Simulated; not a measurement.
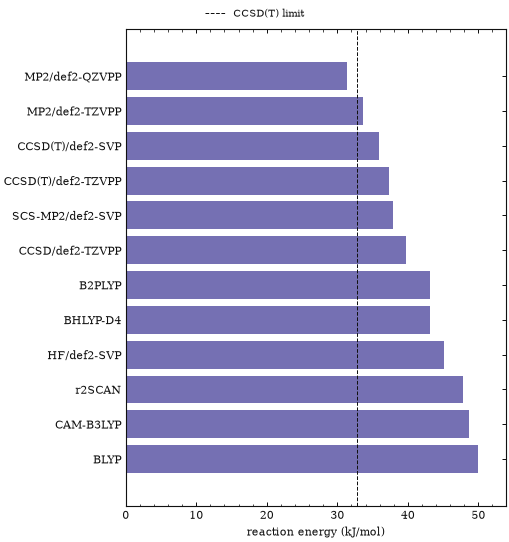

Electronic reaction energy of ScHOClF ([OH][Sc]([F])[Cl]) + CH₄O (CO) → CH₄ClO₂Sc (C[O][Sc]([OH])[Cl]) + HF (F) (SMILES in brackets) at several levels (functionals in def2-TZVPP unless a basis is named), isolated molecules at PBE0-D4 triple-zeta geometries, minima by their frequencies, no zero-point or thermal terms. The line is frozen-core CCSD(T) at the basis limit (MP2 extrapolated from triple and quadruple zeta, plus CCSD(T) less MP2 in a smaller set). B2PLYP holds a correlation term that converges slowly with the basis, so part of the distance to the limit is basis error. No dispersion term is added to B2PLYP, r2SCAN, CAM-B3LYP and BLYP. The distance of MP2/def2-QZVPP, MP2/def2-TZVPP, CCSD(T)/def2-SVP, CCSD(T)/def2-TZVPP, SCS-MP2/def2-SVP, CCSD/def2-TZVPP and HF/def2-SVP to the limit includes basis error. The limit lies 4.5 kJ/mol from CCSD(T)/def2-TZVPP, so the line itself is uncertain by a part of that.

What do zero-point energy and temperature add?

Answer. Zero-point change −6.4 kJ/mol; at 298.15 K and 1 bar the CCSD(T) limit plus thermal terms gives an enthalpy of reaction of 30.1 and a free energy of 30.8 kJ/mol (harmonic PBE0-D4 modes, ideal gas).

Which level comes closest to the line (CCSD(T) limit), and which misses most?

Answer. Closest MP2/def2-TZVPP (33.7 kJ/mol), against 32.8 kJ/mol; farthest BLYP (49.9 kJ/mol).

Caveats: no scalar relativity up to krypton; outer-core shells are correlated without core-valence functions, which makes the correlated values less sure; one conformer of each flexible molecule.
